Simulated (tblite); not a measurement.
C₃H₃F₂NSi: geometry relaxation (part 1 of 2)

The run: geometry relaxation of C₃H₃F₂NSi. Method and program: GFN2-xTB geometry optimisation, gas phase (tblite 0.8.0).

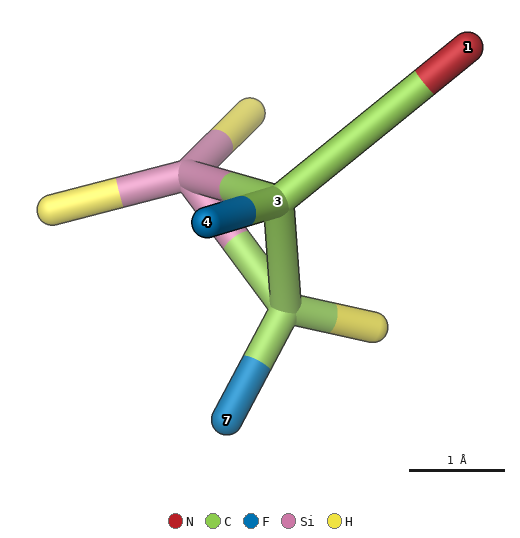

*The starting structure (stick view, seen at a tilt; atoms are numbered from 1 in the order of the input).*

Bond lengths as drawn: C–C 1.42 to 1.50 Å, C–F 1.38 Å, C–H 1.07 Å, C–N 1.17 Å, C–Si 1.85 to 1.86 Å and H–Si 1.48 to 1.49 Å.

The input
```
{"job": {"kind": "relax", "xc": "GFN2-xTB", "basis": "xTB"}, "charge": 0, "multiplicity": 1}
N      2.795600     0.709000    -0.355600
C      1.777600     0.285500     0.026400
C      0.540000    -0.234400     0.500800
F      0.540200    -0.803400     1.756000
Si    -0.893500     0.890100     0.130900
C     -0.447100    -0.797300    -0.480900
F     -1.219700    -1.864900    -0.072100
H     -2.104300     0.862400     0.980600
H     -0.796800     1.865100    -0.993300
H     -0.183200    -0.907500    -1.515300
```

The first line tells a small driver script what to run in tblite; the rest is the geometry in Å.

Run on 1 CPU thread, shared host.

Launch command:
```bash
OMP_NUM_THREADS=1 python <driver script> task.json out
```

Output
```
step      E/eV     max force
  0    -597.14761    3.618
  1    -597.18930    7.362
  2    -597.31584    2.579
  3    -597.39526    0.770
  4    -597.42102    0.416
  5    -597.46484    1.081
  6    -597.48010    0.732
  7    -597.49286    0.429
  8    -597.50513    0.617
  9    -597.51744    0.735
 10    -597.52623    0.500
 11    -597.53222    0.191
 12    -597.53540    0.243
 13    -597.53741    0.265
 14    -597.53873    0.148
 15    -597.53969    0.108
 16    -597.54072    0.178
 17    -597.54192    0.238
 18    -597.54299    0.177
 19    -597.54366    0.069
 20    -597.54409    0.081
 21    -597.54445    0.109
 22    -597.54478    0.085
 23    -597.54515    0.057
 24    -597.54559    0.100
 25    -597.54602    0.115
 26    -597.54637    0.099
 27    -597.54667    0.047
 28    -597.54701    0.069
 29    -597.54744    0.093
 30    -597.54785    0.084
 31    -597.54810    0.052
 32    -597.54825    0.029
 33    -597.54834    0.036
 34    -597.54841    0.043
 35    -597.54847    0.030
 36    -597.54852    0.026
 37    -597.54857    0.032
 38    -597.54862    0.034
 39    -597.54866    0.026
 40    -597.54869    0.017
 41    -597.54871    0.022
 42    -597.54875    0.038
 43    -597.54881    0.046
 44    -597.54886    0.033
 45    -597.54889    0.011
 46    -597.54891    0.010
```

Trajectory as extended XYZ (Å, eV, eV/Å), 47 frames, from step=0 to step=46
```
10
Properties=species:S:1:pos:R:3:forces:R:3 step=0 energy=-597.14761
N     2.7956    0.7090   -0.3556   -2.2340  -0.7730   0.7600
C     1.7776    0.2855    0.0264    2.1720   0.1250  -0.5100
C     0.5400   -0.2344    0.5008    1.5420  -0.1510   0.9200
F     0.5402   -0.8034    1.7560    0.2920   0.0540  -0.4090
Si   -0.8935    0.8901    0.1309   -2.6300   2.4560  -0.3790
C    -0.4471   -0.7973   -0.4809   -1.1250  -1.1630  -0.6330
F    -1.2197   -1.8649   -0.0721    0.5760   0.2010  -0.0770
H    -2.1043    0.8624    0.9806    0.7140   0.0480  -0.1650
H    -0.7968    1.8651   -0.9933    0.1620  -0.3610   0.7220
H    -0.1832   -0.9075   -1.5153    0.5320  -0.4370  -0.2290
10
Properties=species:S:1:pos:R:3:forces:R:3 step=1 energy=-597.18930
N     2.7637    0.6980   -0.3447    5.6300   2.5620  -2.2500
C     1.8086    0.2873    0.0191   -6.0180  -3.3050   2.6560
C     0.5621   -0.2365    0.5139   -0.0540   0.5500  -0.5190
F     0.5444   -0.8026    1.7502    0.3610  -0.0860  -0.0150
Si   -0.9311    0.9252    0.1255   -0.6300   0.1740  -0.4010
C    -0.4632   -0.8139   -0.4899   -0.2110   0.7400   0.2160
F    -1.2115   -1.8620   -0.0732    0.1910  -0.3360   0.0800
H    -2.0941    0.8631    0.9783    0.1380   0.0900   0.1950
H    -0.7944    1.8599   -0.9830    0.1380   0.0470   0.2910
H    -0.1755   -0.9138   -1.5186    0.4550  -0.4350  -0.2510
10
Properties=species:S:1:pos:R:3:forces:R:3 step=2 energy=-597.31584
N     2.7861    0.7104   -0.3549   -1.8010  -0.7090   0.6030
C     1.7827    0.2635    0.0345    2.4320   0.5400  -0.6670
C     0.5755   -0.2337    0.5183   -1.5950   0.1310  -0.6120
F     0.5497   -0.8027    1.7464    0.2390  -0.1360   0.2030
Si   -0.9595    0.9485    0.1190    0.3190  -0.9160  -0.4260
C    -0.4749   -0.8188   -0.4940    0.2010   1.5560   0.3710
F    -1.2048   -1.8628   -0.0733    0.0050  -0.5670   0.1780
H    -2.0867    0.8642    0.9783   -0.3150   0.0890   0.5340
H    -0.7920    1.8571   -0.9743    0.1630   0.3970  -0.0970
H    -0.1673   -0.9210   -1.5225    0.3530  -0.3850  -0.0850
10
Properties=species:S:1:pos:R:3:forces:R:3 step=3 energy=-597.39526
N     2.7825    0.7092   -0.3543   -0.6960  -0.2480   0.2160
C     1.7923    0.2634    0.0333    0.7160  -0.1470  -0.1090
C     0.5553   -0.2311    0.5089   -0.2780   0.2750  -0.0340
F     0.5520   -0.8044    1.7495    0.1910  -0.0040  -0.1480
Si   -0.9505    0.9332    0.1150   -0.4060  -0.0250  -0.2250
C    -0.4703   -0.7988   -0.4882   -0.2890   0.1400  -0.2030
F    -1.2060   -1.8696   -0.0712    0.3230  -0.0130  -0.0050
H    -2.0915    0.8651    0.9844   -0.0050   0.0950   0.2900
H    -0.7905    1.8621   -0.9767    0.1430   0.2340   0.0780
H    -0.1644   -0.9244   -1.5232    0.3020  -0.3070   0.1410
10
Properties=species:S:1:pos:R:3:forces:R:3 step=4 energy=-597.42102
N     2.7773    0.7083   -0.3535   -0.0120   0.0100  -0.0280
C     1.7981    0.2558    0.0350   -0.1180  -0.3800   0.1230
C     0.5487   -0.2254    0.5068   -0.0820   0.2770   0.0190
F     0.5564   -0.8048    1.7471    0.1290   0.0180  -0.1890
Si   -0.9592    0.9328    0.1096   -0.3790   0.0270  -0.1610
C    -0.4757   -0.7931   -0.4909   -0.2070  -0.0440  -0.2370
F    -1.1999   -1.8713   -0.0709    0.2860   0.0060  -0.0090
H    -2.0915    0.8670    0.9904   -0.0160   0.0970   0.2790
H    -0.7875    1.8665   -0.9746    0.1310   0.2500   0.0570
H    -0.1577   -0.9312   -1.5216    0.2660  -0.2610   0.1450
10
Properties=species:S:1:pos:R:3:forces:R:3 step=5 energy=-597.46484
N     2.7661    0.7066   -0.3528    0.6630   0.1930  -0.2420
C     1.8077    0.2296    0.0418   -0.9970  -0.3570   0.2170
C     0.5323   -0.2069    0.5028    0.1450   0.1660   0.0460
F     0.5690   -0.8055    1.7373   -0.0680   0.0410  -0.1920
Si   -0.9892    0.9343    0.0932   -0.1990   0.0350  -0.0310
C    -0.4915   -0.7806   -0.5019    0.0960  -0.3390  -0.1500
F    -1.1805   -1.8765   -0.0698    0.1460   0.0170  -0.0100
H    -2.0920    0.8738    1.0111   -0.0430   0.1030   0.2420
H    -0.7775    1.8828   -0.9685    0.0890   0.2750   0.0200
H    -0.1356   -0.9530   -1.5158    0.1670  -0.1330   0.1000
10
Properties=species:S:1:pos:R:3:forces:R:3 step=6 energy=-597.48010
N     2.7622    0.7049   -0.3527    0.4320   0.0180  -0.1290
C     1.8072    0.2167    0.0441   -0.7310  -0.0330   0.0150
C     0.5253   -0.1967    0.5014    0.0980   0.0630   0.0080
F     0.5737   -0.8053    1.7303   -0.1580   0.0320  -0.1250
Si   -1.0061    0.9352    0.0847   -0.0880  -0.0140  -0.0200
C    -0.4968   -0.7787   -0.5085    0.2190  -0.2950  -0.0300
F    -1.1695   -1.8794   -0.0692    0.0610  -0.0260   0.0060
H    -2.0931    0.8785    1.0247   -0.0210   0.1010   0.1890
H    -0.7714    1.8947   -0.9652    0.0560   0.2350   0.0500
H    -0.1226   -0.9653   -1.5120    0.1320  -0.0830   0.0350
10
Properties=species:S:1:pos:R:3:forces:R:3 step=7 energy=-597.49286
N     2.7600    0.7003   -0.3523    0.0810  -0.1880   0.0130
C     1.8013    0.2098    0.0429   -0.2340   0.3000  -0.1980
C     0.5197   -0.1877    0.4999   -0.0420  -0.0330  -0.0340
F     0.5742   -0.8047    1.7228   -0.2010   0.0160  -0.0260
Si   -1.0209    0.9349    0.0770   -0.0080  -0.0670  -0.0420
C    -0.4965   -0.7816   -0.5137    0.2360  -0.1270   0.0790
F    -1.1597   -1.8826   -0.0685   -0.0030  -0.0860   0.0280
H    -2.0943    0.8844    1.0393    0.0380   0.0940   0.1020
H    -0.7654    1.9089   -0.9615    0.0160   0.1500   0.1180
H    -0.1095   -0.9770   -1.5085    0.1170  -0.0580  -0.0400
10
Properties=species:S:1:pos:R:3:forces:R:3 step=8 energy=-597.50513
N     2.7596    0.6920   -0.3516   -0.1950  -0.3090   0.1000
C     1.7909    0.2102    0.0375    0.2100   0.4930  -0.3050
C     0.5138   -0.1803    0.4980   -0.1620  -0.0880  -0.0550
F     0.5702   -0.8037    1.7154   -0.1950   0.0070   0.0700
Si   -1.0341    0.9328    0.0694    0.0280  -0.0900  -0.0630
C    -0.4913   -0.7872   -0.5170    0.1520   0.0300   0.1060
F    -1.1507   -1.8871   -0.0674   -0.0300  -0.1200   0.0390
H    -2.0946    0.8917    1.0547    0.1150   0.0790  -0.0060
H    -0.7598    1.9250   -0.9556   -0.0260   0.0430   0.1940
H    -0.0952   -0.9887   -1.5059    0.1010  -0.0440  -0.0790
10
Properties=species:S:1:pos:R:3:forces:R:3 step=9 energy=-597.51744
N     2.7613    0.6794   -0.3511   -0.3430  -0.3150   0.1110
C     1.7772    0.2188    0.0278    0.4790   0.4900  -0.2670
C     0.5060   -0.1742    0.4954   -0.1910  -0.0790  -0.0500
F     0.5616   -0.8023    1.7088   -0.1430   0.0170   0.1330
Si   -1.0463    0.9287    0.0611    0.0350  -0.0900  -0.0670
C    -0.4825   -0.7946   -0.5190   -0.0100   0.1210   0.0460
F    -1.1422   -1.8935   -0.0656   -0.0170  -0.1080   0.0290
H    -2.0925    0.9008    1.0700    0.1800   0.0560  -0.1110
H    -0.7547    1.9424   -0.9456   -0.0630  -0.0590   0.2480
H    -0.0789   -1.0010   -1.5044    0.0720  -0.0330  -0.0710
10
Properties=species:S:1:pos:R:3:forces:R:3 step=10 energy=-597.52623
N     2.7638    0.6680   -0.3515   -0.2650  -0.2020   0.0430
C     1.7672    0.2312    0.0190    0.3920   0.2920  -0.1030
C     0.4996   -0.1713    0.4932   -0.1070  -0.0180  -0.0250
F     0.5522   -0.8007    1.7065   -0.0770   0.0480   0.1180
Si   -1.0531    0.9245    0.0553    0.0250  -0.0810  -0.0530
C    -0.4760   -0.8000   -0.5199   -0.1310   0.1070  -0.0420
F    -1.1371   -1.8991   -0.0641    0.0150  -0.0630   0.0030
H    -2.0877    0.9081    1.0779    0.1830   0.0350  -0.1460
H    -0.7528    1.9532   -0.9345   -0.0730  -0.0900   0.2370
H    -0.0673   -1.0092   -1.5044    0.0380  -0.0270  -0.0310
10
Properties=species:S:1:pos:R:3:forces:R:3 step=11 energy=-597.53222
N     2.7657    0.6591   -0.3530   -0.0400  -0.0470  -0.0590
C     1.7618    0.2429    0.0136    0.0900   0.0300   0.0880
C     0.4950   -0.1698    0.4916   -0.0010   0.0410   0.0010
F     0.5443   -0.7984    1.7073   -0.0270   0.0850   0.0540
Si   -1.0562    0.9202    0.0511    0.0170  -0.0740  -0.0290
C    -0.4740   -0.8027   -0.5216   -0.1520   0.0360  -0.0960
F    -1.1338   -1.9036   -0.0633    0.0390  -0.0150  -0.0260
H    -2.0810    0.9133    1.0795    0.1300   0.0190  -0.1150
H    -0.7533    1.9581   -0.9228   -0.0610  -0.0550   0.1720
H    -0.0597   -1.0144   -1.5049    0.0050  -0.0200   0.0080
10
Properties=species:S:1:pos:R:3:forces:R:3 step=12 energy=-597.53540
N     2.7665    0.6533   -0.3552    0.1090   0.0420  -0.1140
C     1.7598    0.2495    0.0126   -0.1140  -0.1220   0.1770
C     0.4924   -0.1680    0.4906    0.0490   0.0560   0.0110
F     0.5394   -0.7955    1.7085   -0.0090   0.1050   0.0040
Si   -1.0580    0.9164    0.0480    0.0150  -0.0570  -0.0080
C    -0.4757   -0.8034   -0.5243   -0.0870  -0.0290  -0.0870
F    -1.1311   -1.9065   -0.0633    0.0400   0.0080  -0.0410
H    -2.0748    0.9167    1.0785    0.0610   0.0080  -0.0600
H    -0.7546    1.9601   -0.9129   -0.0450  -0.0010   0.1000
H    -0.0551   -1.0179   -1.5050   -0.0180  -0.0100   0.0180
10
Properties=species:S:1:pos:R:3:forces:R:3 step=13 energy=-597.53741
N     2.7668    0.6489   -0.3580    0.1180   0.0570  -0.1080
C     1.7589    0.2523    0.0141   -0.1400  -0.1570   0.1610
C     0.4904   -0.1655    0.4899    0.0540   0.0380   0.0090
F     0.5360   -0.7915    1.7092   -0.0110   0.1040  -0.0120
Si   -1.0598    0.9127    0.0451    0.0140  -0.0270   0.0040
C    -0.4783   -0.8039   -0.5276    0.0020  -0.0630  -0.0430
F    -1.1280   -1.9089   -0.0640    0.0240   0.0080  -0.0440
H    -2.0695    0.9194    1.0777    0.0010  -0.0010  -0.0100
H    -0.7560    1.9622   -0.9041   -0.0320   0.0430   0.0400
H    -0.0515   -1.0213   -1.5049   -0.0300  -0.0010   0.0040
10
Properties=species:S:1:pos:R:3:forces:R:3 step=14 energy=-597.53873
N     2.7664    0.6460   -0.3609    0.0440   0.0270  -0.0660
C     1.7589    0.2520    0.0172   -0.0500  -0.1140   0.0800
C     0.4893   -0.1630    0.4894    0.0330   0.0060   0.0010
F     0.5338   -0.7870    1.7095   -0.0250   0.0860   0.0040
Si   -1.0612    0.9098    0.0429    0.0120   0.0010   0.0070
C    -0.4801   -0.8047   -0.5306    0.0690  -0.0570   0.0090
F    -1.1253   -1.9105   -0.0652    0.0040  -0.0100  -0.0370
H    -2.0662    0.9213    1.0773   -0.0340  -0.0070   0.0200
H    -0.7574    1.9647   -0.8974   -0.0260   0.0650   0.0050
H    -0.0493   -1.0239   -1.5048   -0.0270   0.0050  -0.0230
10
Properties=species:S:1:pos:R:3:forces:R:3 step=15 energy=-597.53969
N     2.7656    0.6442   -0.3637   -0.0360  -0.0130  -0.0200
C     1.7598    0.2497    0.0206    0.0590  -0.0470  -0.0110
C     0.4890   -0.1614    0.4891    0.0080  -0.0240  -0.0030
F     0.5320   -0.7822    1.7100   -0.0400   0.0600   0.0350
Si   -1.0619    0.9078    0.0415    0.0070   0.0190   0.0030
C    -0.4802   -0.8060   -0.5323    0.0950  -0.0280   0.0430
F    -1.1235   -1.9118   -0.0668   -0.0090  -0.0290  -0.0250
H    -2.0646    0.9223    1.0773   -0.0450  -0.0130   0.0300
H    -0.7589    1.9675   -0.8929   -0.0240   0.0680  -0.0100
H    -0.0484   -1.0255   -1.5052   -0.0160   0.0080  -0.0430
10
Properties=species:S:1:pos:R:3:forces:R:3 step=16 energy=-597.54072
N     2.7646    0.6425   -0.3672   -0.0950  -0.0490   0.0220
C     1.7614    0.2462    0.0241    0.1490   0.0170  -0.0950
C     0.4893   -0.1603    0.4888   -0.0110  -0.0470  -0.0010
F     0.5293   -0.7761    1.7114   -0.0520   0.0300   0.0710
Si   -1.0621    0.9063    0.0403    0.0010   0.0270  -0.0040
C    -0.4785   -0.8079   -0.5333    0.0840   0.0100   0.0580
F    -1.1219   -1.9136   -0.0690   -0.0120  -0.0410  -0.0140
H    -2.0638    0.9229    1.0775   -0.0400  -0.0180   0.0270
H    -0.7611    1.9714   -0.8885   -0.0230   0.0600  -0.0150
H    -0.0483   -1.0267   -1.5066   -0.0010   0.0100  -0.0490
10
Properties=species:S:1:pos:R:3:forces:R:3 step=17 energy=-597.54192
N     2.7637    0.6401   -0.3719   -0.1080  -0.0660   0.0450
C     1.7639    0.2420    0.0271    0.1780   0.0560  -0.1480
C     0.4901   -0.1600    0.4887   -0.0170  -0.0550   0.0090
F     0.5246   -0.7679    1.7146   -0.0540   0.0020   0.0940
Si   -1.0618    0.9048    0.0392   -0.0060   0.0270  -0.0130
C    -0.4748   -0.8107   -0.5334    0.0370   0.0450   0.0480
F    -1.1204   -1.9164   -0.0721   -0.0010  -0.0390  -0.0050
H    -2.0635    0.9232    1.0779   -0.0230  -0.0250   0.0140
H    -0.7644    1.9771   -0.8834   -0.0210   0.0410  -0.0140
H    -0.0485   -1.0276   -1.5091    0.0150   0.0150  -0.0320
10
Properties=species:S:1:pos:R:3:forces:R:3 step=18 energy=-597.54299
N     2.7633    0.6373   -0.3766   -0.0540  -0.0510   0.0330
C     1.7666    0.2384    0.0281    0.1120   0.0400  -0.1310
C     0.4913   -0.1608    0.4889   -0.0060  -0.0400   0.0210
F     0.5186   -0.7596    1.7195   -0.0420  -0.0120   0.0840
Si   -1.0613    0.9038    0.0381   -0.0090   0.0180  -0.0160
C    -0.4704   -0.8133   -0.5329   -0.0230   0.0560   0.0190
F    -1.1190   -1.9197   -0.0752    0.0190  -0.0210  -0.0030
H    -2.0633    0.9230    1.0781   -0.0030  -0.0310  -0.0010
H    -0.7683    1.9834   -0.8785   -0.0200   0.0190  -0.0110
H    -0.0485   -1.0280   -1.5121    0.0250   0.0220   0.0060
10
Properties=species:S:1:pos:R:3:forces:R:3 step=19 energy=-597.54366
N     2.7637    0.6350   -0.3796    0.0210  -0.0220   0.0010
C     1.7684    0.2365    0.0269    0.0040  -0.0080  -0.0660
C     0.4924   -0.1620    0.4895    0.0070  -0.0120   0.0220
F     0.5137   -0.7543    1.7241   -0.0230  -0.0070   0.0470
Si   -1.0610    0.9034    0.0372   -0.0060   0.0090  -0.0110
C    -0.4678   -0.8145   -0.5323   -0.0550   0.0420  -0.0040
F    -1.1178   -1.9221   -0.0774    0.0320  -0.0010  -0.0060
H    -2.0632    0.9223    1.0781    0.0100  -0.0340  -0.0110
H    -0.7713    1.9878   -0.8754   -0.0180   0.0050  -0.0100
H    -0.0482   -1.0276   -1.5137    0.0280   0.0290   0.0380
10
Properties=species:S:1:pos:R:3:forces:R:3 step=20 energy=-597.54409
N     2.7644    0.6334   -0.3812    0.0600  -0.0050  -0.0220
C     1.7693    0.2353    0.0248   -0.0680  -0.0440  -0.0060
C     0.4931   -0.1629    0.4902    0.0110   0.0120   0.0130
F     0.5106   -0.7516    1.7275   -0.0060   0.0040   0.0060
Si   -1.0609    0.9034    0.0365    0.0010   0.0060  -0.0010
C    -0.4673   -0.8143   -0.5319   -0.0510   0.0190  -0.0100
F    -1.1165   -1.9234   -0.0787    0.0310   0.0100  -0.0090
H    -2.0630    0.9213    1.0780    0.0130  -0.0340  -0.0130
H    -0.7733    1.9904   -0.8739   -0.0170  -0.0020  -0.0100
H    -0.0474   -1.0268   -1.5139    0.0250   0.0330   0.0510
10
Properties=species:S:1:pos:R:3:forces:R:3 step=21 energy=-597.54445
N     2.7653    0.6317   -0.3824    0.0570  -0.0070  -0.0290
C     1.7697    0.2337    0.0226   -0.0890  -0.0540   0.0330
C     0.4936   -0.1634    0.4910    0.0050   0.0290   0.0010
F     0.5082   -0.7497    1.7303    0.0070   0.0150  -0.0290
Si   -1.0610    0.9037    0.0360    0.0070   0.0090   0.0090
C    -0.4681   -0.8134   -0.5316   -0.0260  -0.0030  -0.0030
F    -1.1149   -1.9243   -0.0797    0.0210   0.0110  -0.0080
H    -2.0627    0.9197    1.0777    0.0120  -0.0320  -0.0110
H    -0.7750    1.9922   -0.8733   -0.0160  -0.0050  -0.0100
H    -0.0462   -1.0255   -1.5130    0.0220   0.0360   0.0480
10
Properties=species:S:1:pos:R:3:forces:R:3 step=22 energy=-597.54478
N     2.7660    0.6296   -0.3837    0.0220  -0.0240  -0.0210
C     1.7698    0.2314    0.0208   -0.0610  -0.0380   0.0460
C     0.4938   -0.1634    0.4917   -0.0090   0.0350  -0.0110
F     0.5063   -0.7477    1.7324    0.0140   0.0210  -0.0490
Si   -1.0610    0.9043    0.0355    0.0110   0.0150   0.0150
C    -0.4693   -0.8122   -0.5314    0.0070  -0.0150   0.0100
F    -1.1130   -1.9250   -0.0809    0.0040   0.0040  -0.0040
H    -2.0622    0.9175    1.0774    0.0070  -0.0280  -0.0060
H    -0.7769    1.9939   -0.8730   -0.0150  -0.0070  -0.0110
H    -0.0446   -1.0236   -1.5113    0.0210   0.0370   0.0310
10
Properties=species:S:1:pos:R:3:forces:R:3 step=23 energy=-597.54515
N     2.7664    0.6264   -0.3854   -0.0270  -0.0500  -0.0040
C     1.7699    0.2281    0.0194   -0.0040  -0.0010   0.0370
C     0.4937   -0.1626    0.4923   -0.0240   0.0320  -0.0170
F     0.5044   -0.7448    1.7339    0.0160   0.0210  -0.0510
Si   -1.0610    0.9052    0.0351    0.0110   0.0190   0.0160
C    -0.4705   -0.8111   -0.5309    0.0360  -0.0170   0.0230
F    -1.1107   -1.9259   -0.0823   -0.0140  -0.0050   0.0020
H    -2.0617    0.9145    1.0770    0.0010  -0.0240   0.0020
H    -0.7794    1.9959   -0.8728   -0.0150  -0.0090  -0.0120
H    -0.0422   -1.0209   -1.5089    0.0200   0.0340   0.0050
10
Properties=species:S:1:pos:R:3:forces:R:3 step=24 energy=-597.54559
N     2.7665    0.6213   -0.3879   -0.0680  -0.0730   0.0120
C     1.7697    0.2240    0.0185    0.0590   0.0420   0.0160
C     0.4931   -0.1609    0.4926   -0.0340   0.0210  -0.0150
F     0.5021   -0.7405    1.7350    0.0160   0.0140  -0.0330
Si   -1.0609    0.9065    0.0347    0.0050   0.0190   0.0120
C    -0.4711   -0.8102   -0.5300    0.0510  -0.0080   0.0270
F    -1.1079   -1.9273   -0.0841   -0.0280  -0.0110   0.0080
H    -2.0609    0.9105    1.0768   -0.0060  -0.0190   0.0110
H    -0.7829    1.9986   -0.8723   -0.0130  -0.0100  -0.0140
H    -0.0387   -1.0172   -1.5060    0.0180   0.0260  -0.0240
```

Time and hardware: the GFN2-xTB geometry optimisation behind this (10 atoms in its input) took 0.34 s (wall time) on one thread of Intel Xeon Platinum 8259CL, with a peak memory of 0.18 GiB. The machine was shared with other jobs.
